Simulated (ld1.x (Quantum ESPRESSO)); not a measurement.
**Pseudopotential generation, with input and output: P**

Phosphorus (P, Z = 15), core [Ne], reference valence 3s1.75 3p3.25, valence charge 5. Level asked for: ultrasoft potential, LDA (PZ), non-relativistic, made with ld1.x (Quantum ESPRESSO) 7.5.

## What the run reported

- outcome: ended with an error
- hardware: 1 CPU thread, shared host
- wall time: 0.62 s

## Diagnosis

The generator stopped with the message “chargeps: negative rho”. In words: the spherical valence density built from the smooth waves and the augmentation charge turned negative at some radius.

## Input file
```
 &input
   title='P', zed=15., rel=0, dft='PZ', iswitch=3,
   config='[Ne] 3s1.75 3p3.25',
   nld=2, rlderiv=1.65, eminld=-3.0, emaxld=5.0, deld=0.02
 /
 &inputp
   pseudotype=3, tm=.true., lloc=-1, rcloc=1.20,
   nlcc=.true., new_core_ps=.true., rcore=0.65,
   which_augfun='PSQ', rmatch_augfun=0.90,
   file_pseudopw='P.UPF', file_wfcaegen='ae.wfc', file_wfcncgen='nc.wfc', file_beta='beta', file_chi='chi', file_wfcusgen='us.wfc'
 /
4
3S  1  0   1.75   0.00  1.20  1.50  0.0
3S  1  0   0.00  -0.60  1.20  1.50  0.0
3P  2  1   3.25   0.00  1.05  1.30  0.0
3P  2  1   0.00   3.25  1.05  1.30  0.0
 &test
   configts(1)='3s1.75 3p3.25'
 /
```

Launched with:
```bash
ld1.x < P.in > P.out
```

## Output
```
     Program LD1 v.7.5
     --------------------------- All-electron run ----------------------------

     P

     atomic number is 15.00
     dft =PZ   lsd =0 sic =0 latt =0  beta=0.20 tr2=1.0E-14
     Exchange-correlation= PZ
                           (   1   1   0   0   0   0   0)
     mesh =1147 r(mesh) = 101.18493 a.u. xmin = -7.00 dx = 0.01250
     1 Ry =  13.60569312 eV

     n l     nl                  e(Ry)          e(Ha)          e(eV)
     1 0     1S 1( 2.00)      -152.1526       -76.0763     -2070.1415
     2 0     2S 1( 2.00)       -12.6855        -6.3428      -172.5952
     2 1     2P 1( 6.00)        -9.1798        -4.5899      -124.8981
     3 0     3S 1( 1.75)        -1.0382        -0.5191       -14.1256
     3 1     3P 1( 3.25)        -0.4230        -0.2115        -5.7550

     final scf error:  8.5E-15 reached in  24 iterations

     Etot =    -679.726081 Ry,    -339.863040 Ha,   -9248.144460 eV

     Ekin =     678.194372 Ry,     339.097186 Ha,    9227.304509 eV
     Encl =   -1620.168091 Ry,    -810.084046 Ha,  -22043.509858 eV
     Eh   =     305.779309 Ry,     152.889654 Ha,    4160.339436 eV
     Exc  =     -43.531670 Ry,     -21.765835 Ha,    -592.278547 eV

     normalization and overlap integrals

     s(1S/1S) =  1.000000  <r> =   0.1043  <r2> =    0.0146  r(max) =   0.0684
     s(2S/2S) =  1.000000  <r> =   0.5240  <r2> =    0.3275  r(max) =   0.4240
     s(2P/2P) =  1.000000  <r> =   0.4868  <r2> =    0.2977  r(max) =   0.3559
     s(3S/3S) =  1.000000  <r> =   1.8939  <r2> =    4.1840  r(max) =   1.5753
     s(3P/3P) =  1.000000  <r> =   2.3577  <r2> =    6.6978  r(max) =   1.8302

     ------------------------ End of All-electron run ------------------------

     --------------------- Generating US pseudopotential ---------------------

      Generating local potential from pseudized AE potential:
      Matching radius rcloc =   1.2000

      Local pseudo, rcloc= 1.212 Estimated cut-off energy=    16.34 Ry

      Computing core charge for nlcc:

       r > 0.66 : true rho core
      Core charge pseudized with two Bessel functions
      Integrated core pseudo-charge :   7.95
      Wfc-us  3S rcutus= 1.517  Estimated cut-off energy=    19.08 Ry
      Wfc-us  3S rcutus= 1.517  Estimated cut-off energy=    19.72 Ry
      Wfc-us  3P rcutus= 1.306  Estimated cut-off energy=    41.38 Ry
      Wfc-us  3P rcutus= 1.306  Estimated cut-off energy=    46.94 Ry

     Q pseudized with Bessel functions
     Expected ecutrho=     308.4199 due to l1=  1   l2=  1

 %%%%%%%%%%%%%%%%%%%%%%%%%%%%%%%%%%%%%%%%%%%%%%%%%%%%%%%%%%%%%%%%%%%%%%%%%%%%%%
     Error in routine chargeps (1):
     negative rho
 %%%%%%%%%%%%%%%%%%%%%%%%%%%%%%%%%%%%%%%%%%%%%%%%%%%%%%%%%%%%%%%%%%%%%%%%%%%%%%

     stopping ...
```

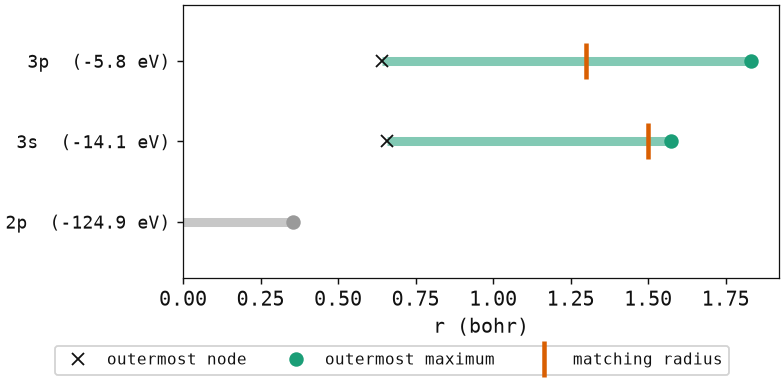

Figure 1. Outer shells of the all-electron reference atom: each bar runs from the outermost node (or the nucleus) to the outermost maximum of u(r); the tick is the radius chosen for the pseudo-wave. Shells without a tick have no pseudo-wave of their own. Levels, nodes and maxima are from ld1.x, non-relativistic.

- Radii against the shells: 3s: 1.50 bohr, between node and maximum; 3p: 1.30 bohr, between node and maximum.
